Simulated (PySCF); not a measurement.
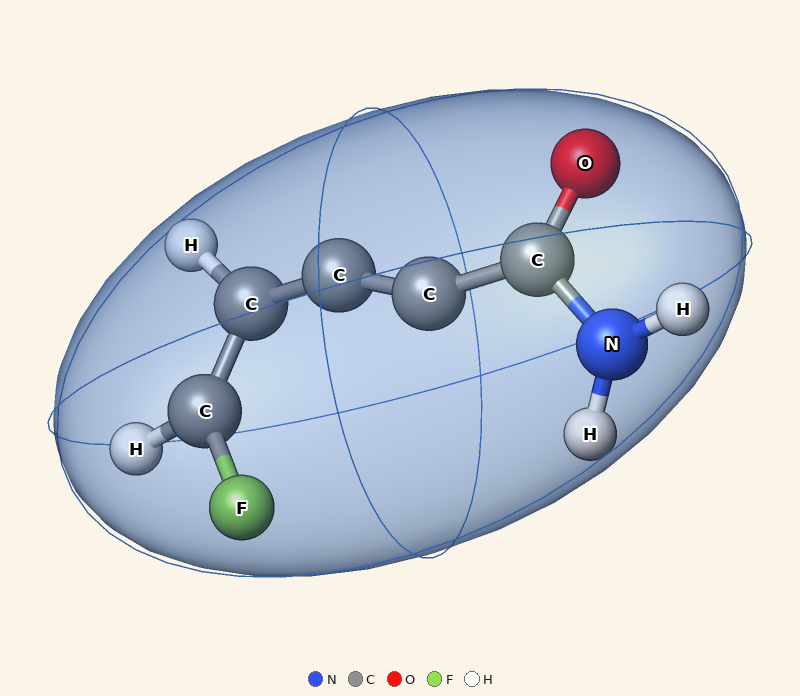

The ellipsoid shows the static dipole polarisability: its half-axes are proportional to the principal values. Geometry: a distorted geometry made from a computed GFN2-xTB structure, not a minimum. Computed with CAM-B3LYP/def2-SVPD (PySCF 2.14.0).

Question. How large and how anisotropic is the polarisability?

Answer. Principal values 46.6, 76.2, 130.9 bohr³; mean 84.6 bohr³ (12.53 Å³); anisotropy 74.1 bohr³, so the longest axis is 2.81 times the shortest.

Run time: the TDDFT CAM-B3LYP/def2-SVPD run behind this (12 atoms in its input) took 60 s (wall time) on one thread (processor not recorded).
